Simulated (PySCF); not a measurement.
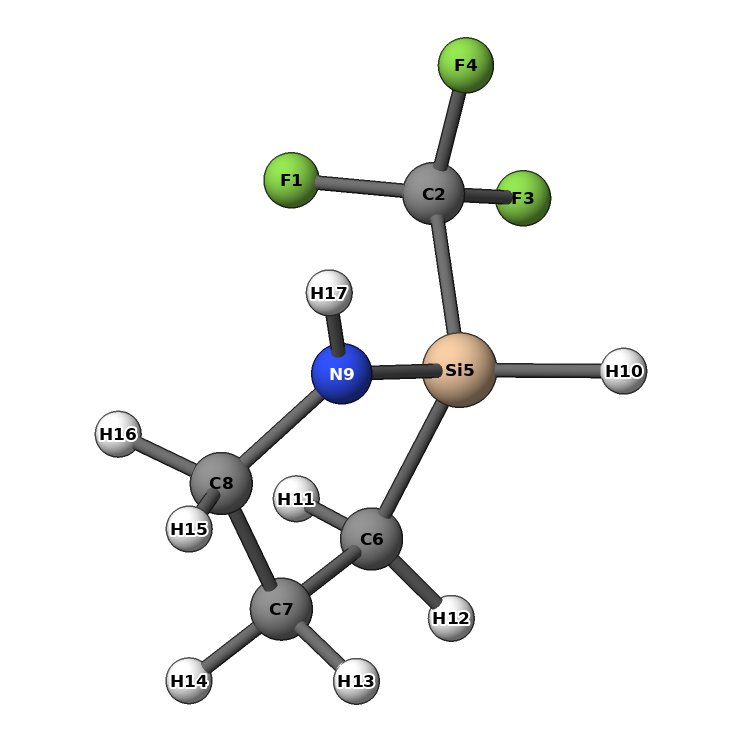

The questions are on Mulliken charges. Computed geometry: PBE0-D3(BJ)/def2-SVP optimisation. No frequency run is at hand to confirm it as a minimum. Method: PBE0/pcSseg-1 in chloroform (IEF-PCM) (PySCF 2.14.0).

### Which atom carries the highest charge (most positive or least negative)?

Si5 (0.92 e).

### And the lowest?

N9 (−0.68 e).

List the Mulliken charges.

```json
{"atom": "F1", "value (e)": "−0.29"}
{"atom": "C2", "value (e)": "0.51"}
{"atom": "F3", "value (e)": "−0.28"}
{"atom": "F4", "value (e)": "−0.29"}
{"atom": "Si5", "value (e)": "0.92"}
{"atom": "C6", "value (e)": "−0.58"}
{"atom": "C7", "value (e)": "−0.25"}
{"atom": "C8", "value (e)": "−0.02"}
{"atom": "N9", "value (e)": "−0.68"}
{"atom": "H10", "value (e)": "−0.09"}
{"atom": "H11", "value (e)": "0.16"}
{"atom": "H12", "value (e)": "0.16"}
{"atom": "H13", "value (e)": "0.13"}
{"atom": "H14", "value (e)": "0.14"}
{"atom": "H15", "value (e)": "0.13"}
{"atom": "H16", "value (e)": "0.12"}
{"atom": "H17", "value (e)": "0.21"}
```

Mulliken values depend strongly on the basis set and can even reverse the polarity of a bond.

The PBE0/pcSseg-1 NMR shielding run behind this (17 atoms in its input) took 34 s of wall time on one thread of Arm Neoverse V1, with a peak memory of 1 GiB. The host was shared with other jobs.
